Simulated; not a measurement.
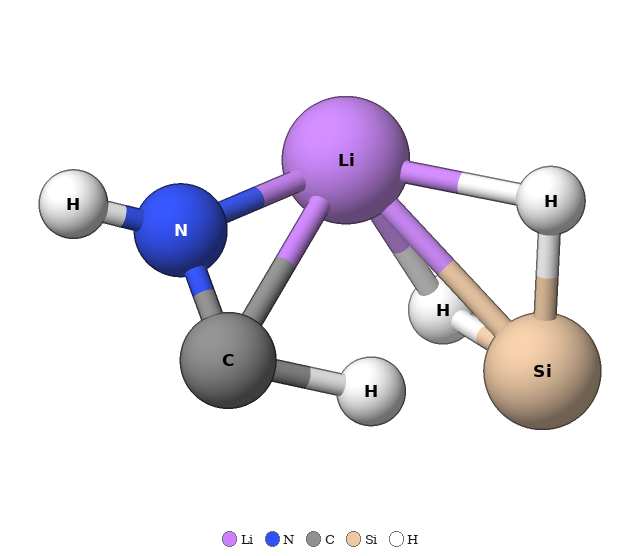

Rendered structure (ball-and-stick style).

The geometry was computed by an optimisation with PBE0-D4/def2-TZVP. No frequency run is at hand to confirm it as a minimum.

What does the picture show?

The molecule is CH₄LiNSi. The point group is Cs. Coordination, clear cases only: 1 N trigonal planar; 1 Si trigonal pyramidal.

More results for the same structure follow; atom numbers are the same in all pictures, views and colours differ.

### Electronic properties

No frequency run is at hand to confirm it as a minimum. Properties computed with RKS PBE0-D4/def2-TZVPP.

What does the calculation give?

- HOMO energy (Kohn–Sham orbital): −5.99 eV
- LUMO energy (Kohn–Sham orbital): −1.65 eV
- HOMO–LUMO gap: 4.33 eV
- dispersion correction: −11.3 kJ/mol

### Charges

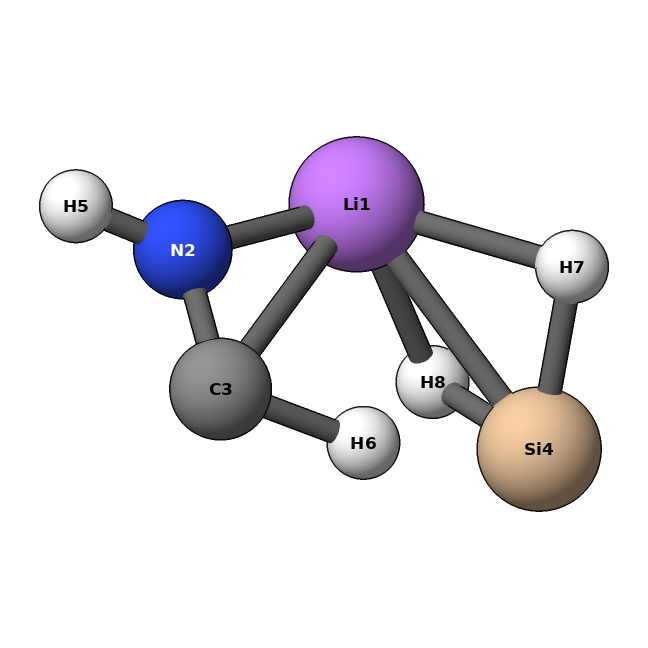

The questions are on Mulliken charges. No frequency run is at hand to confirm it as a minimum. Properties computed with RKS PBE0-D4/def2-TZVP.

Give the Mulliken charges atom by atom.

```json
{"atom": "Li1", "value (e)": "0.70"}
{"atom": "N2", "value (e)": "−0.48"}
{"atom": "C3", "value (e)": "−0.19"}
{"atom": "Si4", "value (e)": "−0.33"}
{"atom": "H5", "value (e)": "0.26"}
{"atom": "H6", "value (e)": "0.19"}
{"atom": "H7", "value (e)": "−0.08"}
{"atom": "H8", "value (e)": "−0.08"}
```

### Dipole moment

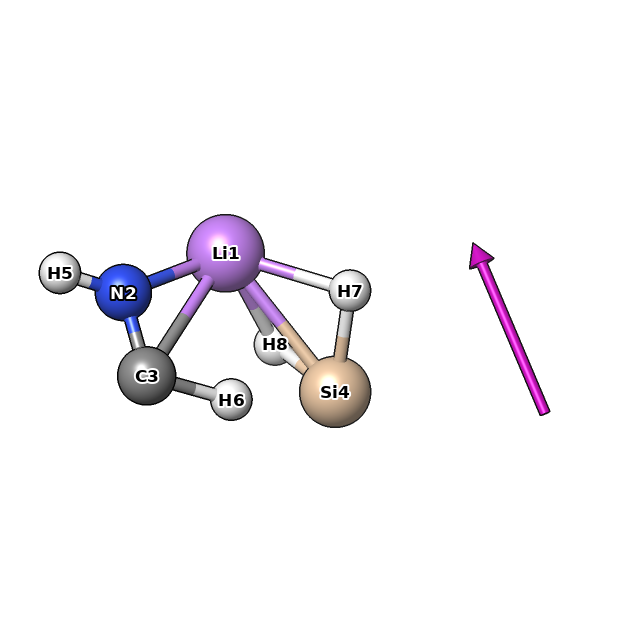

The arrow beside the molecule shows the direction of the dipole moment, from the negative to the positive end (its length means nothing). No frequency run is at hand to confirm it as a minimum. Method: RKS PBE0-D4/def2-TZVP.

Estimate the dipole moment.

Answer. 4.97 D; it points from the side of Si4 to the side of H5 (the outermost atoms at the two ends).

Mulliken values depend strongly on the basis set and can even reverse the polarity of a bond.

Wall times with 8 atoms in the input: PBE0-D4/def2-TZVPP, 2.6 s; PBE0-D4/def2-TZVP, 23 s. They ran on 2 threads of Intel Xeon 6975P-C. Launch command: `dft run in.yaml --threads 2 --pin off --events-out ev --progress --plain --max-ram 4352MiB`. The times give a sense of scale, and aren't a controlled comparison. The hosts were shared, so the times are rough. The program was a development build.
